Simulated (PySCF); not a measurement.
# Solver options tried on CO

Do solver options change the result for CO, or only the number of cycles?

Program: PySCF 2.14.0. Level of theory: each script names its method and basis. These are calculated values, not measurements.

2 further runs of the same task are left out: 2 that didn't finish.

## 1. The system as given

CO: 2 atoms, charge 0, spin multiplicity 1.

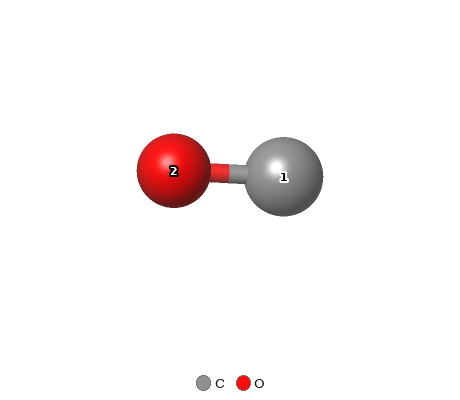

As it starts; carbon grey, oxygen red; atoms are numbered from 1 in the order of the file.

## 2. The run that the others are compared with

File input.py:

```python
from pyscf import gto, scf

mol = gto.M(
    atom='C 0 0 0; O 0 0 1.179',
    basis='ano-rcc-vdzp',
    charge=0,
    spin=0,
    verbose=4,
)
mf = scf.RHF(mol)
mf = mf.sfx2c1e()
mf.kernel()
mf.analyze()
print('orbital energies (hartree):', mf.mo_energy[..., max(0, mol.nelec[1]-3):mol.nelec[0]+3].round(4))
```

Run with:

```console
> python input.py
```

The log of this run is left out.

In short: E(SCF) = -112.835055 Eh, 8 cycles, μ = 0.57 D.

The bond length is a typed value, not an optimised one.

## 3. Level shift 0.3 hartree

Run 1 changes level shift: none → 0.3 hartree.

Changes to input.py since step 2:

```diff
@@ -11,2 +11,3 @@
 mf = mf.sfx2c1e()
+mf.level_shift = 0.3
 mf.kernel()
```

Run with:

```console
> python input.py
```

The program printed:

```text
PySCF version 2.14.0

[INPUT] verbose = 4
[INPUT] num. atoms = 2
[INPUT] num. electrons = 14
[INPUT] charge = 0
[INPUT] spin (= nelec alpha-beta = 2S) = 0
[INPUT] symmetry False subgroup None
[INPUT] Mole.unit = angstrom
[INPUT] Symbol           X                Y                Z      unit          X                Y                Z       unit  Magmom
[INPUT]  1 C      0.000000000000   0.000000000000   0.000000000000 AA    0.000000000000   0.000000000000   0.000000000000 Bohr   0.0
[INPUT]  2 O      0.000000000000   0.000000000000   1.179000000000 AA    0.000000000000   0.000000000000   2.227987100862 Bohr   0.0

nuclear repulsion = 21.5441103682443
number of shells = 6
number of NR pGTOs = 122
number of NR cGTOs = 28
basis = ano-rcc-vdzp
ecp = {}

******** <class 'pyscf.x2c.sfx2c1e.sfX2C1eRHF'> ********
method = sfX2C1eRHF
initial guess = minao
damping factor = 0
level_shift factor = 0.3
DIIS = <class 'pyscf.scf.diis.CDIIS'>
diis_start_cycle = 1
diis_space = 8
diis_damp = 0
SCF conv_tol = 1e-09
SCF conv_tol_grad = None
SCF max_cycles = 50
direct_scf = True
direct_scf_tol = 1e-13

******** <class 'pyscf.x2c.sfx2c1e.SpinFreeX2CHelper'> ********
approx = 1e
xuncontract = 1
Set gradient conv threshold to 3.16228e-05
Initial guess from minao.
init E= -112.77916994917
  HOMO = -0.219824563100353  LUMO = 0.267099808716035  gap/eV = 13.24989
cycle= 1 E= -112.747179845036  delta_E= 0.032  |g|= 0.605  |ddm|= 2.04
  HOMO = -0.56694649366945  LUMO = 0.381976707543967  gap/eV = 25.82152
cycle= 2 E= -112.816931289566  delta_E= -0.0698  |g|= 0.315  |ddm|= 0.714
  HOMO = -0.574049565555089  LUMO = 0.414966661368141  gap/eV = 26.91250
cycle= 3 E= -112.834186335443  delta_E= -0.0173  |g|= 0.0548  |ddm|= 0.167
  HOMO = -0.558221456897634  LUMO = 0.432499798990616  gap/eV = 26.95890
cycle= 4 E= -112.834969698819  delta_E= -0.000783  |g|= 0.0142  |ddm|= 0.0475
  HOMO = -0.560880236747144  LUMO = 0.430522208520711  gap/eV = 26.97743
cycle= 5 E= -112.835050243204  delta_E= -8.05e-05  |g|= 0.00303  |ddm|= 0.0231
  HOMO = -0.561260584673927  LUMO = 0.430146797048652  gap/eV = 26.97757
cycle= 6 E= -112.835054944716  delta_E= -4.7e-06  |g|= 0.000748  |ddm|= 0.00696
  HOMO = -0.56117013551613  LUMO = 0.430210391392591  gap/eV = 26.97684
cycle= 7 E= -112.835055270555  delta_E= -3.26e-07  |g|= 0.000194  |ddm|= 0.00215
  HOMO = -0.561174297445462  LUMO = 0.43019387527086  gap/eV = 26.97650
cycle= 8 E= -112.835055294748  delta_E= -2.42e-08  |g|= 4.97e-05  |ddm|= 0.000713
  HOMO = -0.561173724063101  LUMO = 0.430193154377894  gap/eV = 26.97647
cycle= 9 E= -112.835055296422  delta_E= -1.67e-09  |g|= 1.31e-05  |ddm|= 0.000216
  HOMO = -0.561174280762543  LUMO = 0.430193049941116  gap/eV = 26.97648
cycle= 10 E= -112.835055296544  delta_E= -1.22e-10  |g|= 3.73e-06  |ddm|= 6.39e-05
  HOMO = -0.561173978020365  LUMO = 0.13019339193084  gap/eV = 18.81306
Extra cycle  E= -112.835055296552  delta_E= -8.7e-12  |g|= 2.33e-06  |ddm|= 1.75e-05
converged SCF energy = -112.835055296552
**** SCF Summaries ****
Total Energy =                        -112.835055296552241
Nuclear Repulsion Energy =              21.544110368244276
One-electron Energy =                 -196.418922977665233
Two-electron Energy =                   62.039757312868730
Two-electron Coulomb Energy =           75.316947076850823
DFT Exchange-Correlation Energy =      -13.277189763982093
HOMO-LUMO gap [eV] =                    18.813064385374389
**** MO energy ****
MO #1   energy= -20.6771183699584  occ= 2
MO #2   energy= -11.3940458175463  occ= 2
MO #3   energy= -1.49254994287284  occ= 2
MO #4   energy= -0.803957217715778 occ= 2
MO #5   energy= -0.620430631172185 occ= 2
MO #6   energy= -0.62043063115901  occ= 2
MO #7   energy= -0.561173978020365 occ= 2
MO #8   energy= 0.13019339193084   occ= 0
MO #9   energy= 0.13019339194857   occ= 0
MO #10  energy= 0.312832900691965  occ= 0
MO #11  energy= 0.512048494476929  occ= 0
MO #12  energy= 0.54201737090383   occ= 0
MO #13  energy= 0.542017370909203  occ= 0
MO #14  energy= 0.617323828418595  occ= 0
MO #15  energy= 0.860063196700972  occ= 0
MO #16  energy= 0.860063196716969  occ= 0
MO #17  energy= 0.919143415519418  occ= 0
MO #18  energy= 1.12101034889321   occ= 0
MO #19  energy= 1.12101034890841   occ= 0
MO #20  energy= 1.42485681516323   occ= 0
MO #21  energy= 1.4248568151736    occ= 0
MO #22  energy= 1.91984567361955   occ= 0
MO #23  energy= 2.28930914079492   occ= 0
MO #24  energy= 2.28930914081787   occ= 0
MO #25  energy= 2.32337934377749   occ= 0
MO #26  energy= 3.11191366379478   occ= 0
MO #27  energy= 3.11191366381119   occ= 0
MO #28  energy= 3.28163945669355   occ= 0
 ** Mulliken pop on meta-lowdin orthogonal AOs  **
 ** Mulliken pop  **
pop of  0 C 1s            1.99999
pop of  0 C 2s            1.61617
pop of  0 C 3s            0.02490
pop of  0 C 2px           0.47778
pop of  0 C 2py           0.47778
pop of  0 C 2pz           1.08492
pop of  0 C 3px           0.00246
pop of  0 C 3py           0.00246
pop of  0 C 3pz           0.01423
pop of  0 C 3dxy          0.00000
pop of  0 C 3dyz          0.00843
pop of  0 C 3dz^2         0.01077
pop of  0 C 3dxz          0.00843
pop of  0 C 3dx2-y2       0.00000
pop of  1 O 1s            2.00000
pop of  1 O 2s            1.66773
pop of  1 O 3s            0.00983
pop of  1 O 2px           1.50640
pop of  1 O 2py           1.50640
pop of  1 O 2pz           1.55271
pop of  1 O 3px           0.00028
pop of  1 O 3py           0.00028
pop of  1 O 3pz           0.00556
pop of  1 O 3dxy          0.00000
pop of  1 O 3dyz          0.00464
pop of  1 O 3dz^2         0.01320
pop of  1 O 3dxz          0.00464
pop of  1 O 3dx2-y2       0.00000
 ** Mulliken atomic charges  **
charge of    0C =      0.27167
charge of    1O =     -0.27167
Dipole moment(X, Y, Z, Debye): -0.00000, -0.00000, -0.56660
orbital energies (hartree): [-0.6204 -0.6204 -0.5612  0.1302  0.1302  0.3128]
```

Wall time 1.5 s (1 thread, shared host).

Outcome: E(SCF) = -112.835055 Eh (no change), 10 cycles, μ = 0.57 D.

## 4. Smearing width 0.005 hartree

Run 2 changes smearing width: none → 0.005 hartree.

Changes to input.py since step 2:

```diff
@@ -11,2 +11,3 @@
 mf = mf.sfx2c1e()
+mf = scf.addons.smearing_(mf, sigma=0.005, method='fermi')
 mf.kernel()
```

Run with:

```console
> python input.py
```

The program printed:

```text
[... 20 set-up lines left out, the same as in an earlier log ...]
******** <class 'pyscf.scf.smearing.SmearingsfX2C1eRHF'> ********
method = SmearingsfX2C1eRHF
[... 2 set-up lines left out, the same as in an earlier log ...]
level_shift factor = 0
[... 15 set-up lines left out, the same as in an earlier log ...]
init E= -112.77916994917
    sigma = 0.005  Optimized mu = -0.143457103605  entropy = 3.93111530862e-15
    Total E(T) = -112.763013158668  Free energy = -112.763013158668  E0 = -112.763013158668
cycle= 1 E= -112.763013158668  delta_E= 0.0162  |g|= 0.433  |ddm|= 2.05
    sigma = 0.005  Optimized mu = -0.319216659435  entropy = -0
    Total E(T) = -112.782420880408  Free energy = -112.782420880408  E0 = -112.782420880408
cycle= 2 E= -112.782420880408  delta_E= -0.0194  |g|= 0.531  |ddm|= 0.874
    sigma = 0.005  Optimized mu = -0.134915158158  entropy = -0
    Total E(T) = -112.834620521133  Free energy = -112.834620521133  E0 = -112.834620521133
cycle= 3 E= -112.834620521133  delta_E= -0.0522  |g|= 0.0304  |ddm|= 0.343
    sigma = 0.005  Optimized mu = -0.107462472296  entropy = -0
    Total E(T) = -112.83502601423  Free energy = -112.83502601423  E0 = -112.83502601423
cycle= 4 E= -112.83502601423  delta_E= -0.000405  |g|= 0.00674  |ddm|= 0.0511
    sigma = 0.005  Optimized mu = -0.111940709422  entropy = -0
    Total E(T) = -112.835055065154  Free energy = -112.835055065154  E0 = -112.835055065154
cycle= 5 E= -112.835055065154  delta_E= -2.91e-05  |g|= 0.000495  |ddm|= 0.0205
    sigma = 0.005  Optimized mu = -0.112021785016  entropy = -0
    Total E(T) = -112.835055291724  Free energy = -112.835055291724  E0 = -112.835055291724
cycle= 6 E= -112.835055291724  delta_E= -2.27e-07  |g|= 5.66e-05  |ddm|= 0.00173
    sigma = 0.005  Optimized mu = -0.112049812926  entropy = -0
    Total E(T) = -112.835055296388  Free energy = -112.835055296388  E0 = -112.835055296388
cycle= 7 E= -112.835055296388  delta_E= -4.66e-09  |g|= 1.21e-05  |ddm|= 0.000206
    sigma = 0.005  Optimized mu = -0.112042251766  entropy = -0
    Total E(T) = -112.83505529655  Free energy = -112.83505529655  E0 = -112.83505529655
cycle= 8 E= -112.83505529655  delta_E= -1.62e-10  |g|= 2.3e-06  |ddm|= 4.27e-05
    sigma = 0.005  Optimized mu = -0.112044409289  entropy = -0
    Total E(T) = -112.835055296553  Free energy = -112.835055296553  E0 = -112.835055296553
Extra cycle  E= -112.835055296553  delta_E= -3.13e-12  |g|= 1.17e-06  |ddm|= 3.3e-06
converged SCF energy = -112.835055296553
**** SCF Summaries ****
Total Energy =                        -112.835055296553094
One-electron Energy =                 -196.418923351136669
Two-electron Energy =                   62.039757686339307
Two-electron Coulomb Energy =           75.316947673068526
DFT Exchange-Correlation Energy =      -13.277189986729219
**** MO energy ****
MO #1   energy= -20.6771181988367  occ= 2
MO #2   energy= -11.3940464152497  occ= 2
MO #3   energy= -1.49254982127183  occ= 2
MO #4   energy= -0.80395688224913  occ= 2
MO #5   energy= -0.620430841716496 occ= 2
MO #6   energy= -0.620430841703324 occ= 2
MO #7   energy= -0.561174130304722 occ= 2
MO #8   energy= 0.130193256245701  occ= 0
MO #9   energy= 0.130193256263429  occ= 0
MO #10  energy= 0.312833004608065  occ= 0
MO #11  energy= 0.512048367079188  occ= 0
MO #12  energy= 0.542017280449524  occ= 0
MO #13  energy= 0.542017280454895  occ= 0
MO #14  energy= 0.617323966366913  occ= 0
MO #15  energy= 0.860063034926745  occ= 0
MO #16  energy= 0.860063034942742  occ= 0
MO #17  energy= 0.919143165429397  occ= 0
MO #18  energy= 1.12101004585047   occ= 0
MO #19  energy= 1.12101004586568   occ= 0
MO #20  energy= 1.42485656401606   occ= 0
MO #21  energy= 1.42485656402643   occ= 0
MO #22  energy= 1.91984592054224   occ= 0
MO #23  energy= 2.28930930031863   occ= 0
MO #24  energy= 2.28930930034158   occ= 0
MO #25  energy= 2.32337927999712   occ= 0
MO #26  energy= 3.11191379073114   occ= 0
MO #27  energy= 3.11191379074757   occ= 0
MO #28  energy= 3.28163961085032   occ= 0
 ** Mulliken pop on meta-lowdin orthogonal AOs  **
 ** Mulliken pop  **
pop of  0 C 1s            1.99999
pop of  0 C 2s            1.61617
pop of  0 C 3s            0.02490
pop of  0 C 2px           0.47778
pop of  0 C 2py           0.47778
pop of  0 C 2pz           1.08492
pop of  0 C 3px           0.00246
pop of  0 C 3py           0.00246
pop of  0 C 3pz           0.01423
pop of  0 C 3dxy          0.00000
pop of  0 C 3dyz          0.00843
pop of  0 C 3dz^2         0.01077
pop of  0 C 3dxz          0.00843
pop of  0 C 3dx2-y2       0.00000
pop of  1 O 1s            2.00000
pop of  1 O 2s            1.66773
pop of  1 O 3s            0.00983
pop of  1 O 2px           1.50640
pop of  1 O 2py           1.50640
pop of  1 O 2pz           1.55271
pop of  1 O 3px           0.00028
pop of  1 O 3py           0.00028
pop of  1 O 3pz           0.00556
pop of  1 O 3dxy          0.00000
pop of  1 O 3dyz          0.00464
pop of  1 O 3dz^2         0.01320
pop of  1 O 3dxz          0.00464
pop of  1 O 3dx2-y2       0.00000
 ** Mulliken atomic charges  **
charge of    0C =      0.27167
charge of    1O =     -0.27167
Dipole moment(X, Y, Z, Debye): -0.00000, -0.00000, -0.56660
orbital energies (hartree): [-0.6204 -0.6204 -0.5612  0.1302  0.1302  0.3128]
```

It took 1.5 s on 1 thread, shared host.

Outcome: E(SCF) = -112.835055 Eh (no change), 8 cycles, μ = 0.57 D.

The energy is that at the smeared occupations, without the entropy term.

## 5. Smearing width 0.01 hartree

Run 3 changes smearing width: none → 0.01 hartree.

Changes to input.py since step 2:

```diff
@@ -11,2 +11,3 @@
 mf = mf.sfx2c1e()
+mf = scf.addons.smearing_(mf, sigma=0.01, method='fermi')
 mf.kernel()
```

Run with:

```console
> python input.py
```

The program printed:

```text
[... 40 set-up lines left out, the same as in an earlier log ...]
init E= -112.77916994917
    sigma = 0.01  Optimized mu = -0.159326168768  entropy = 1.77132400319e-07
    Total E(T) = -112.763013155824  Free energy = -112.763013157595  E0 = -112.763013156709
cycle= 1 E= -112.763013155824  delta_E= 0.0162  |g|= 0.433  |ddm|= 2.05
    sigma = 0.01  Optimized mu = -0.241057395179  entropy = 1.08563476979e-12
    Total E(T) = -112.782420880292  Free energy = -112.782420880292  E0 = -112.782420880292
cycle= 2 E= -112.782420880292  delta_E= -0.0194  |g|= 0.531  |ddm|= 0.874
    sigma = 0.01  Optimized mu = -0.231550364338  entropy = 2.67183969927e-13
    Total E(T) = -112.834620521134  Free energy = -112.834620521134  E0 = -112.834620521134
cycle= 3 E= -112.834620521134  delta_E= -0.0522  |g|= 0.0304  |ddm|= 0.343
    sigma = 0.01  Optimized mu = -0.214776030636  entropy = 2.15459965091e-13
    Total E(T) = -112.835026014229  Free energy = -112.835026014229  E0 = -112.835026014229
cycle= 4 E= -112.835026014229  delta_E= -0.000405  |g|= 0.00674  |ddm|= 0.0511
    sigma = 0.01  Optimized mu = -0.219262358442  entropy = 1.88017152227e-13
    Total E(T) = -112.835055065154  Free energy = -112.835055065154  E0 = -112.835055065154
cycle= 5 E= -112.835055065154  delta_E= -2.91e-05  |g|= 0.000495  |ddm|= 0.0205
    sigma = 0.01  Optimized mu = -0.219342872126  entropy = 1.89131978212e-13
    Total E(T) = -112.835055291724  Free energy = -112.835055291724  E0 = -112.835055291724
cycle= 6 E= -112.835055291724  delta_E= -2.27e-07  |g|= 5.66e-05  |ddm|= 0.00173
    sigma = 0.01  Optimized mu = -0.219371011823  entropy = 1.8872571585e-13
    Total E(T) = -112.835055296388  Free energy = -112.835055296388  E0 = -112.835055296388
cycle= 7 E= -112.835055296388  delta_E= -4.66e-09  |g|= 1.21e-05  |ddm|= 0.000206
    sigma = 0.01  Optimized mu = -0.219363434013  entropy = 1.88743187266e-13
    Total E(T) = -112.83505529655  Free energy = -112.83505529655  E0 = -112.83505529655
cycle= 8 E= -112.83505529655  delta_E= -1.62e-10  |g|= 2.3e-06  |ddm|= 4.27e-05
    sigma = 0.01  Optimized mu = -0.219365595348  entropy = 1.8873106613e-13
    Total E(T) = -112.835055296553  Free energy = -112.835055296553  E0 = -112.835055296553
Extra cycle  E= -112.835055296553  delta_E= -2.98e-12  |g|= 1.17e-06  |ddm|= 3.3e-06
converged SCF energy = -112.835055296553
**** SCF Summaries ****
Total Energy =                        -112.835055296553008
One-electron Energy =                 -196.418923351136698
Two-electron Energy =                   62.039757686339406
Two-electron Coulomb Energy =           75.316947673068654
DFT Exchange-Correlation Energy =      -13.277189986729248
(Electronic) Entropy                     0.000000000000189
(Electronic) Zero Point Energy        -112.835055296553008
Free Energy =                         -112.835055296553008
**** MO energy ****
MO #1   energy= -20.6771181988367  occ= 2
MO #2   energy= -11.3940464152497  occ= 2
MO #3   energy= -1.49254982127181  occ= 2
MO #4   energy= -0.803956882249111 occ= 2
MO #5   energy= -0.620430841716496 occ= 2
MO #6   energy= -0.620430841703324 occ= 2
MO #7   energy= -0.561174130304723 occ= 2
MO #8   energy= 0.130193256245706  occ= 1.3179e-15
MO #9   energy= 0.130193256263437  occ= 1.3179e-15
MO #10  energy= 0.312833004608051  occ= 0
MO #11  energy= 0.512048367079183  occ= 0
MO #12  energy= 0.542017280449527  occ= 0
MO #13  energy= 0.5420172804549    occ= 0
MO #14  energy= 0.61732396636692   occ= 0
MO #15  energy= 0.860063034926751  occ= 0
MO #16  energy= 0.860063034942748  occ= 0
MO #17  energy= 0.919143165429397  occ= 0
MO #18  energy= 1.12101004585047   occ= 0
MO #19  energy= 1.12101004586568   occ= 0
MO #20  energy= 1.42485656401606   occ= 0
MO #21  energy= 1.42485656402644   occ= 0
MO #22  energy= 1.91984592054222   occ= 0
MO #23  energy= 2.28930930031864   occ= 0
MO #24  energy= 2.28930930034159   occ= 0
MO #25  energy= 2.32337927999713   occ= 0
MO #26  energy= 3.11191379073117   occ= 0
MO #27  energy= 3.1119137907476    occ= 0
MO #28  energy= 3.2816396108503    occ= 0
 ** Mulliken pop on meta-lowdin orthogonal AOs  **
 ** Mulliken pop  **
pop of  0 C 1s            1.99999
pop of  0 C 2s            1.61617
pop of  0 C 3s            0.02490
pop of  0 C 2px           0.47778
pop of  0 C 2py           0.47778
pop of  0 C 2pz           1.08492
pop of  0 C 3px           0.00246
pop of  0 C 3py           0.00246
pop of  0 C 3pz           0.01423
pop of  0 C 3dxy          0.00000
pop of  0 C 3dyz          0.00843
pop of  0 C 3dz^2         0.01077
pop of  0 C 3dxz          0.00843
pop of  0 C 3dx2-y2       0.00000
pop of  1 O 1s            2.00000
pop of  1 O 2s            1.66773
pop of  1 O 3s            0.00983
pop of  1 O 2px           1.50640
pop of  1 O 2py           1.50640
pop of  1 O 2pz           1.55271
pop of  1 O 3px           0.00028
pop of  1 O 3py           0.00028
pop of  1 O 3pz           0.00556
pop of  1 O 3dxy          0.00000
pop of  1 O 3dyz          0.00464
pop of  1 O 3dz^2         0.01320
pop of  1 O 3dxz          0.00464
pop of  1 O 3dx2-y2       0.00000
 ** Mulliken atomic charges  **
charge of    0C =      0.27167
charge of    1O =     -0.27167
Dipole moment(X, Y, Z, Debye): -0.00000, -0.00000, -0.56660
orbital energies (hartree): [-0.6204 -0.6204 -0.5612  0.1302  0.1302  0.3128]
```

Run time: 1.4 s. Hardware: 1 thread, shared host.

Outcome: E(SCF) = -112.835055 Eh (no change), 8 cycles, μ = 0.57 D.

The energy is that at the smeared occupations, without the entropy term.

(Continued in part 2 of 2.)
